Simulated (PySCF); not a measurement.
# Geometry relaxation of C2H2F4

System: C2H2F4.
Method: PBE0-D3(BJ)/def2-SVP geometry optimisation from a GFN2-xTB Hessian, gas phase (PySCF 2.14.0).

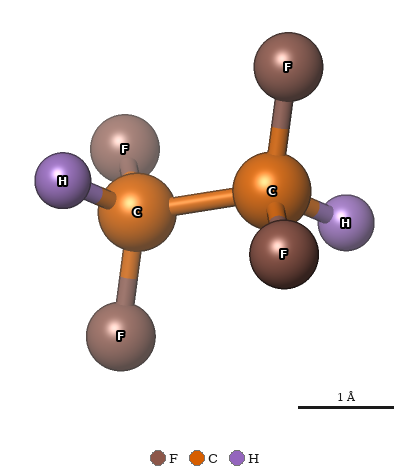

The structure as given in the input (ball-and-stick view, seen at a tilt). Bond lengths as drawn: C–C 1.54 Å, C–F 1.35 Å and C–H 1.10 Å.

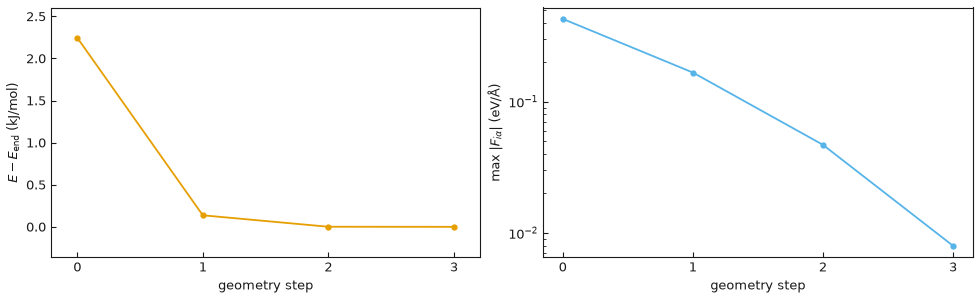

Progress of the relaxation, step by step (steps are counted from 0).

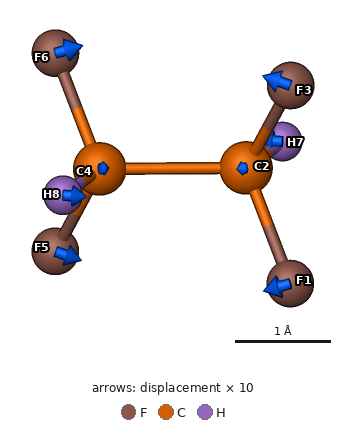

The starting structure with the displacements as blue arrows, magnified 10 times (ball-and-stick view, seen at a tilt). The two geometries are laid on each other by the best rigid fit. The energy falls by 2.25 kJ/mol in 3 geometry steps. The largest force component goes from 0.43 to 0.008 eV/Å. The atom that moves furthest after the best rigid fit is F3 (0.032 Å). By element the largest moves are F 0.032 Å, H 0.026 Å, C 0.012 Å. Among the contacts that change: C2–C4 1.541 → 1.520 Å, C2–H7 1.100 → 1.104 Å. (Atoms are counted from 1 in the order of the input.)

These pictures come from the run below.

## The input
```
{"job": {"kind": "geom", "xc": "PBE0", "basis": "def2-SVP", "d3": "d3bj", "grid": 1, "maxiter": 40}, "charge": 0, "multiplicity": 1}
F     -1.298577    -1.183701    -0.039011
C     -0.740213     0.015675     0.207162
F     -1.400499     0.921312    -0.537547
C      0.742385    -0.013052    -0.213808
F      1.400994    -0.919031     0.532167
F      1.301159     1.186030     0.032842
H     -0.864417     0.261920     1.272408
H      0.868225    -0.259743    -1.278779
```

The first line tells a small driver script what to run in PySCF; the rest is the geometry in Å.

Command:
```bash
OMP_NUM_THREADS=1 python <driver script> task.json out
```

## Output
```
step      E/eV     max force
  0    -12951.26313   0.4396
  1    -12951.28499   0.1912
  2    -12951.28640   0.0471
  3    -12951.28641   0.0108
```

## Trajectory as extended XYZ (Å, eV, eV/Å), 4 frames, from step=0 to step=3
```
8
Properties=species:S:1:pos:R:3:forces:R:3 step=0 energy=-12951.26313
F    -1.2986   -1.1837   -0.0390    0.2620  -0.0600   0.0740
C    -0.7402    0.0157    0.2072    0.0170  -0.1010  -0.4250
F    -1.4005    0.9213   -0.5375    0.2560   0.1140   0.0320
C     0.7424   -0.0131   -0.2138   -0.0170   0.0990   0.4280
F     1.4010   -0.9190    0.5322   -0.2520  -0.1120  -0.0340
F     1.3012    1.1860    0.0328   -0.2630   0.0600  -0.0750
H    -0.8644    0.2619    1.2724    0.1400   0.0380   0.1300
H     0.8682   -0.2597   -1.2788   -0.1430  -0.0370  -0.1290
8
Properties=species:S:1:pos:R:3:forces:R:3 step=1 energy=-12951.28499
F    -1.2650   -1.1957   -0.0396   -0.0510   0.0450  -0.0430
C    -0.7326    0.0139    0.1991    0.1670   0.0310   0.0850
F    -1.3667    0.9353   -0.5443   -0.0430  -0.0620  -0.0130
C     0.7349   -0.0117   -0.2051   -0.1670  -0.0270  -0.0890
F     1.3695   -0.9325    0.5385    0.0430   0.0610   0.0150
F     1.2668    1.1983    0.0330    0.0510  -0.0460   0.0440
H    -0.8385    0.2627    1.2712   -0.0300  -0.0110  -0.0400
H     0.8407   -0.2608   -1.2772    0.0300   0.0110   0.0410
8
Properties=species:S:1:pos:R:3:forces:R:3 step=2 energy=-12951.28640
F    -1.2682   -1.1926   -0.0407    0.0020  -0.0010  -0.0030
C    -0.7302    0.0144    0.2005   -0.0470  -0.0020   0.0030
F    -1.3703    0.9308   -0.5446    0.0030   0.0050  -0.0030
C     0.7325   -0.0120   -0.2067    0.0470   0.0000  -0.0010
F     1.3724   -0.9290    0.5379   -0.0040  -0.0030   0.0020
F     1.2708    1.1948    0.0353   -0.0020   0.0020   0.0020
H    -0.8397    0.2633    1.2711   -0.0020  -0.0020  -0.0060
H     0.8419   -0.2603   -1.2774    0.0020   0.0020   0.0050
8
Properties=species:S:1:pos:R:3:forces:R:3 step=3 energy=-12951.28641
F    -1.2690   -1.1925   -0.0412    0.0000  -0.0020  -0.0050
C    -0.7311    0.0143    0.2006    0.0070   0.0000  -0.0080
F    -1.3706    0.9314   -0.5440    0.0020   0.0020  -0.0040
C     0.7334   -0.0120   -0.2067   -0.0070   0.0020   0.0080
F     1.3731   -0.9286    0.5383   -0.0020  -0.0020   0.0040
F     1.2710    1.1951    0.0345    0.0000   0.0010   0.0050
H    -0.8400    0.2627    1.2712   -0.0050  -0.0010  -0.0010
H     0.8423   -0.2609   -1.2772    0.0050   0.0010   0.0010
```

## Results in brief

```json
{"quantity": "outcome", "value": "converged"}
{"quantity": "total energy", "value": "−475.951001 hartree"}
{"quantity": "hardware", "value": "1 CPU thread, shared host"}
{"quantity": "wall time", "value": "11 s"}
{"quantity": "peak memory", "value": "0.36 GiB"}
```

Hardware: one thread of Arm Neoverse V1. The machine was shared with other jobs.
